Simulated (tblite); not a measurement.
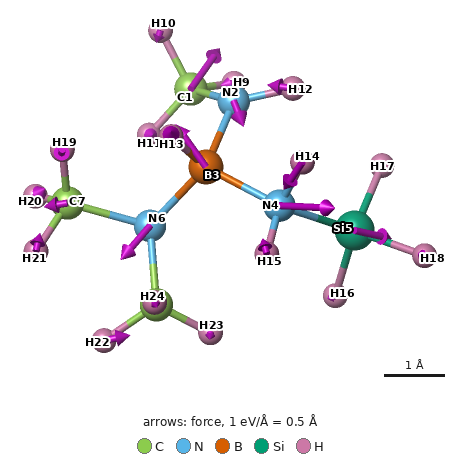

Starting geometry of C₃H₁₆BN₃Si with the computed forces as purple arrows. A ball-and-stick model, seen at a tilt.

Method: GFN2-xTB geometry optimisation, gas phase in tblite. 

### What follows when this structure is relaxed?

It isn't relaxed: the largest force vector, on an N atom, is 2.83 eV/Å. The final displacements have little in common with the starting forces (cosine between the two patterns 0.08). The largest move after the best rigid fit is that of an H atom, 1.47 Å. Largest moves by element: H 1.47 Å, C 0.99 Å, N 0.63 Å, Si 0.61 Å, B 0.22 Å. Some distances before and after: N–Si 3.013 → 1.990 Å, B–N 1.502 → 1.612 Å, N–Si 1.754 → 1.846 Å, B–N 1.534 → 1.603 Å. New bonds form: N–Si (3.01 → 1.99 Å). Among the angles between lasting bonds that change: H–Si–H 106.6° → 130.6°, B–N–Si 115.2° → 98.3°, N–Si–H 108.1° → 92.6°. Among other motions, torsion angles change about B–N by about 45°. The energy falls by 199.9 kJ/mol in 150 geometry steps. Cost: 1.1 s on 1 thread of Arm Neoverse V2, on a shared host.
